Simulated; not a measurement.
## Electronic structure of CH5AlF2O2 in real space

The calculation's input:

```
crystal:
  periodic: [false, false, false]
  atoms:
    - { symbol: Al, position_ang: [-0.718199, 0.932998, 0.968781] }
    - { symbol: O, position_ang: [0.015397, -0.622905, 0.414262] }
    - { symbol: C, position_ang: [-0.616052, -1.606565, -0.381881] }
    - { symbol: F, position_ang: [-2.18548, 1.464513, 0.389435] }
    - { symbol: F, position_ang: [0.057541, 1.757041, 2.187864] }
    - { symbol: H, position_ang: [1.620427, 0.542125, -0.686094] }
    - { symbol: O, position_ang: [1.771339, 1.488633, -0.879874] }
    - { symbol: H, position_ang: [-1.470224, -1.216883, -0.982795] }
    - { symbol: H, position_ang: [0.121717, -2.040338, -1.093829] }
    - { symbol: H, position_ang: [-0.999702, -2.443453, 0.245442] }
    - { symbol: H, position_ang: [2.403236, 1.744733, -0.181312] }
basis:
  gaussian: { orbitals: def2-SVP }
hamiltonian:
  xc: pbe
  dispersion: d4
relax:
  f_tol: 0.03
  max_steps: 50
output:
  orbitals: {}
```

Launched as:

```sh
dft run input.yaml --threads 2 --pin off --max-ram 3072MiB --backend cpu --events-out ev --progress --plain --runs-dir out
```

The fields are those of the run's last geometry, not of the input's.

All numbers below come from an electronic-structure code, RKS PBE-D4/def2-SVP.

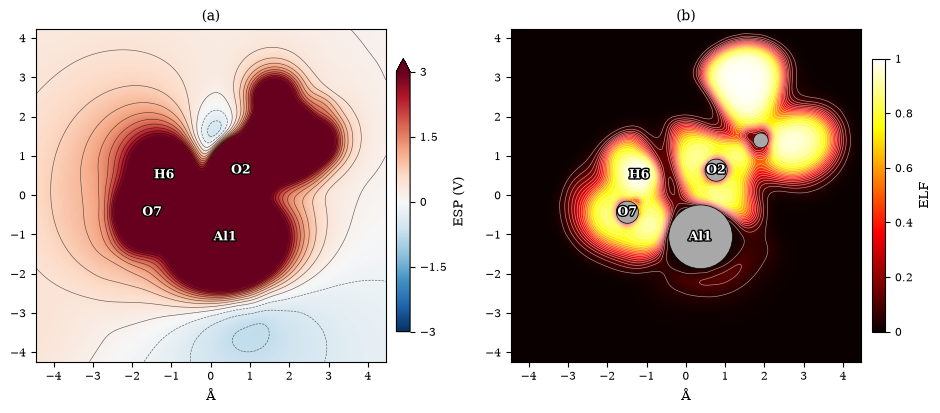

Figure 1. (a) electrostatic potential; (b) electron localisation function on the plane of atoms O2, Al1 and O7. Grey discs cover the atomic cores in the ELF map.

Q: Interpret the plot.

A:
- The section cuts through Al, O and H sites.
- Al–O (1.74 Å): the ELF peaks at about 0.85 in the valence shell of O, 0.6 Å from its nucleus, and is about 0.35 at the midpoint.
- O–H (1.00 Å): the ELF climbs to about 1 towards the hydrogen, as it does in any bond to H (a covalent bond by its length).
- Al–O (1.97 Å): the ELF peaks at about 0.90 in the valence shell of O, 0.6 Å from its nucleus, and is about 0.55 at the midpoint.
- The ELF also peaks beside O2, away from the bonds: lone-pair regions.
- In this plane, outside the dense part of the molecule, the potential is most negative (−0.8 V) near F4, which lies off the plane.

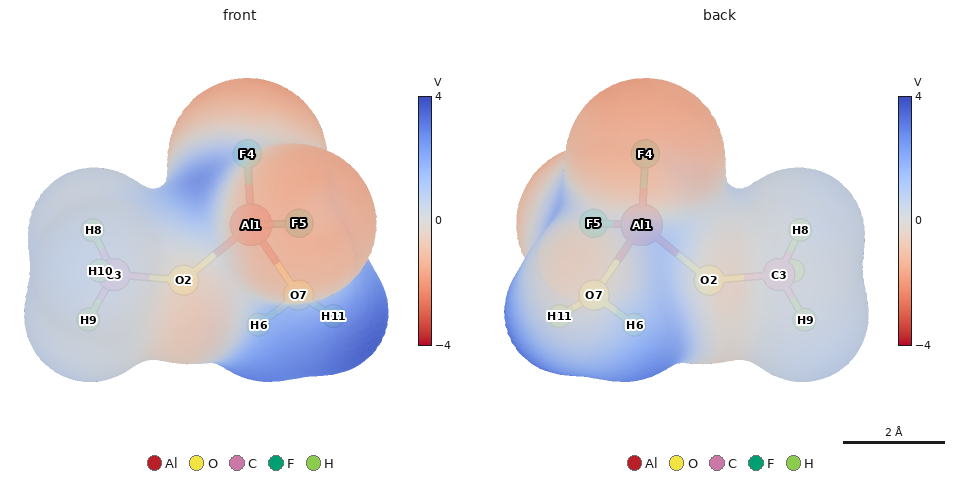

Figure 2. The electrostatic potential painted on the density surface at 0.002 e/bohr³, seen from the front and from behind; red is negative and blue positive.

Q: Which sites attract a positive test charge, and which a negative one?

A: A positive charge is drawn to the negative regions and a negative charge to the positive ones. The most negative region (about −1.6 V) lies over F4, the most positive (about +3.5 V) over H11.

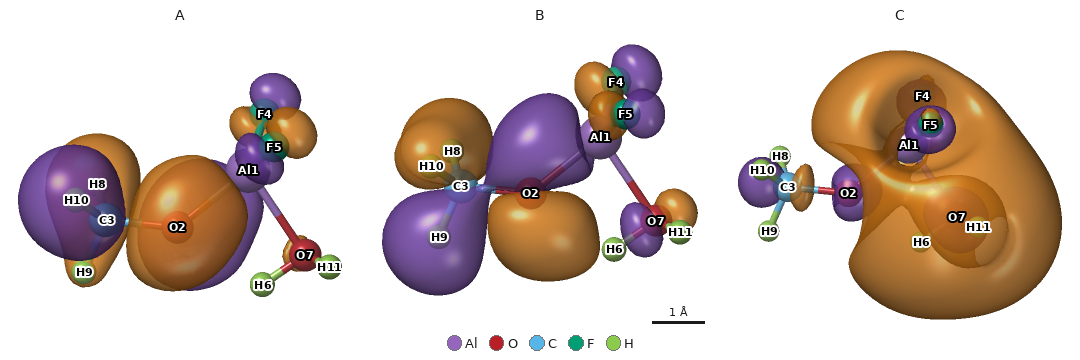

Figure 3. Three frontier orbitals at ±0.06 Å⁻³ᐟ² (orange and purple are the two phases), in no order.

Q: Which picture is the HOMO−1, the HOMO and the LUMO?

A: B is the HOMO−1 (−6.76 eV). It lies mainly on O2 (about 55 %), C3 (about 15 %), H9 (about 10 %) and Al1 (about 5 %). A is the HOMO (−6.26 eV). Its weight (Hirshfeld) is mainly on O2 (about 60 %), C3 (about 15 %) and H10 (about 10 %). C is the LUMO (−0.96 eV). Its weight (Hirshfeld) is mainly on Al1 (about 25 %), H11 (about 25 %), O7 (about 20 %) and H6 (about 15 %).

Q: What is the HOMO–LUMO gap?

A: 5.30 eV between the orbital energies.

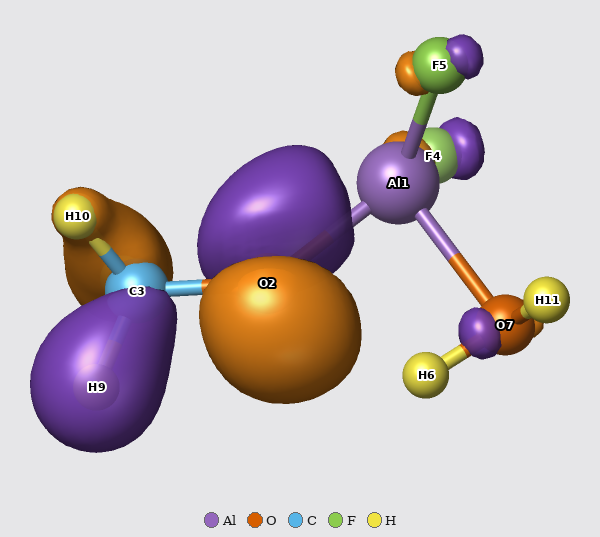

Figure 4. The HOMO−1 at ±0.15 Å⁻³ᐟ² (orange and purple are the two phases), seen at a tilt.

Q: Describe this orbital and give its energy.

A: It lies mainly on O2 (about 55 %), C3 (about 15 %), H9 (about 10 %) and Al1 (about 5 %). Its energy is −6.76 eV.

Run time: the PBE-D4/def2-SVP relaxation behind this (11 atoms in its input) took 14 s on 2 threads of AMD EPYC 9R45 (Zen 5), with a peak memory of 0.17 GiB. The host was shared with other jobs. The program was a development build.
